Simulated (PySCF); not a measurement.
C7H8N (SMILES N[CH]c1ccccc1) (doublet)

Input file:

```
{"job": {"kind": "epr", "basis": "pcH-1"}, "charge": 0, "multiplicity": 2}
N      2.773582    -0.197924    -0.595877
C      1.663496    -0.875430    -0.148450
C      0.384375    -0.337036    -0.034441
C     -0.690049    -1.171160     0.376686
C     -1.959381    -0.675751     0.527257
C     -2.231412     0.667522     0.281117
C     -1.200453     1.504804    -0.131187
C      0.076132     1.025834    -0.291147
H      3.671134    -0.569506    -0.330496
H      2.714792     0.808113    -0.588392
H      1.818152    -1.923928     0.054829
H     -0.485634    -2.214669     0.570130
H     -2.758303    -1.333496     0.839781
H     -3.230697     1.054431     0.408234
H     -1.407739     2.547792    -0.327917
H      0.854405     1.699350    -0.621538
```

Launched as:

```sh
OMP_NUM_THREADS=1 python probes_run.py task.json out
```

Geometry: GFN2-xTB.

The calculation used UKS B3LYP, pcH-1 on C H N, non-relativistic, mean-field spin-orbit, GIAO in PySCF 2.14.0, density-fitted response routines.

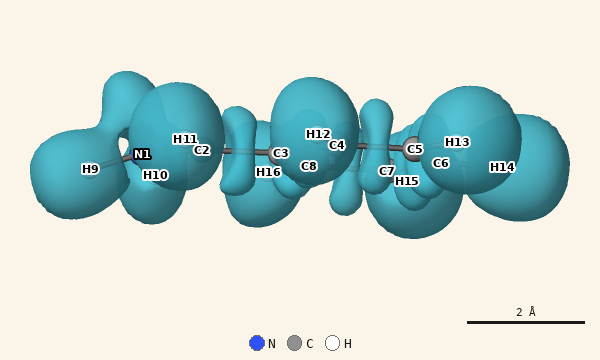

Figure 1. Isosurface of the ELF at 0.8 (cyan), seen from one side. Core shells and regions of very low density are left out.

**Describe the localisation domains.**

The ELF exceeds this value in seven regions between bonded C–C atoms (shared pairs), six regions around hydrogen nuclei and one joined region spread over several atoms (H, N), in which their bonds and any lone pairs are merged. Along the contacts the grid gives the following. C–C (1.37 Å): the ELF peaks at about 0.95 between the atoms, as expected for localised, covalent bonding. C–N (1.38 Å): the ELF peaks at about 0.90 between the atoms; localised, covalent bonding.

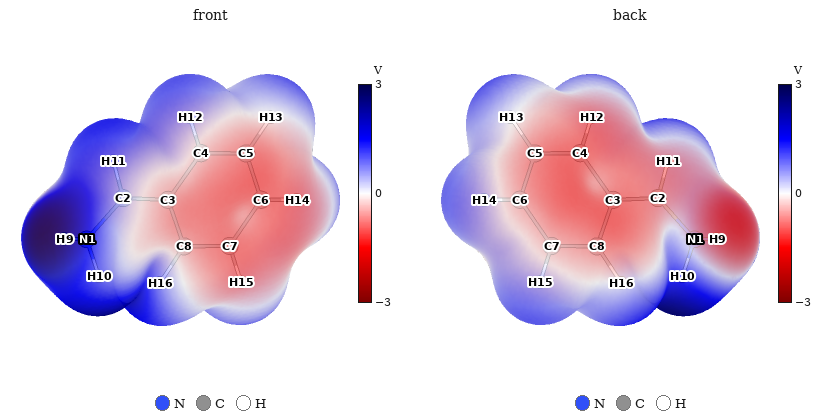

Figure 2. The molecular electrostatic potential painted on the density surface at 0.004 e/bohr³, seen from the front and from behind; red is negative and blue positive.

**Where is the surface potential most negative and most positive?**

The most negative region (about −1.3 V) lies over N1, the most positive (about +2.7 V) over H9 and H10. N1 is a likely acceptor of a hydrogen bond.

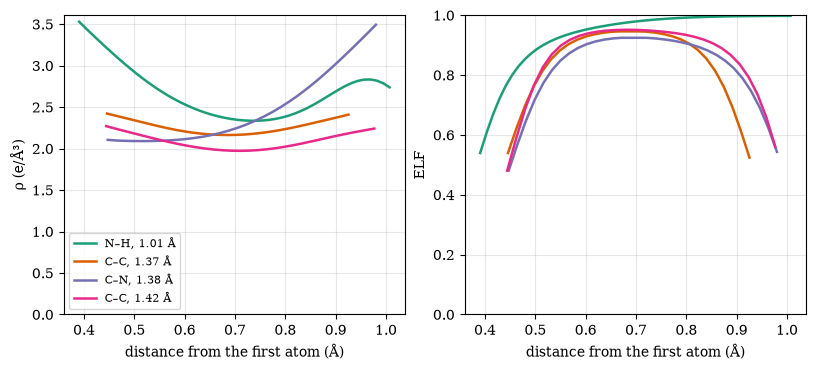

Figure 3. Total electron density and electron localisation function along straight lines between neighbouring atoms. The curves leave out the atomic cores.

**Compare the contacts.**

N–H (1.01 Å): ρ at the midpoint is about 2.9 e/Å³; the ELF climbs to about 1 towards the hydrogen, as it does in any bond to H; an ordinary covalent bond to hydrogen.
C–C (1.37 Å): ρ is about 2.2 e/Å³ halfway; the ELF peaks at about 0.95 between the atoms: a covalent bond.
C–N (1.38 Å): ρ is about 2.2 e/Å³ halfway; the ELF peaks at about 0.90 between the atoms, as expected for a covalent bond.
C–C (1.42 Å): the density is about 2 e/Å³ at the midpoint; the ELF peaks at about 0.95 between the atoms; a covalent bond.

Run time: the PySCF run behind this (16 atoms in its input) needed 64 s (wall time) on one thread of Arm Neoverse V2, with a peak memory of 0.97 GiB. The host was shared with other jobs, which can slow a run.
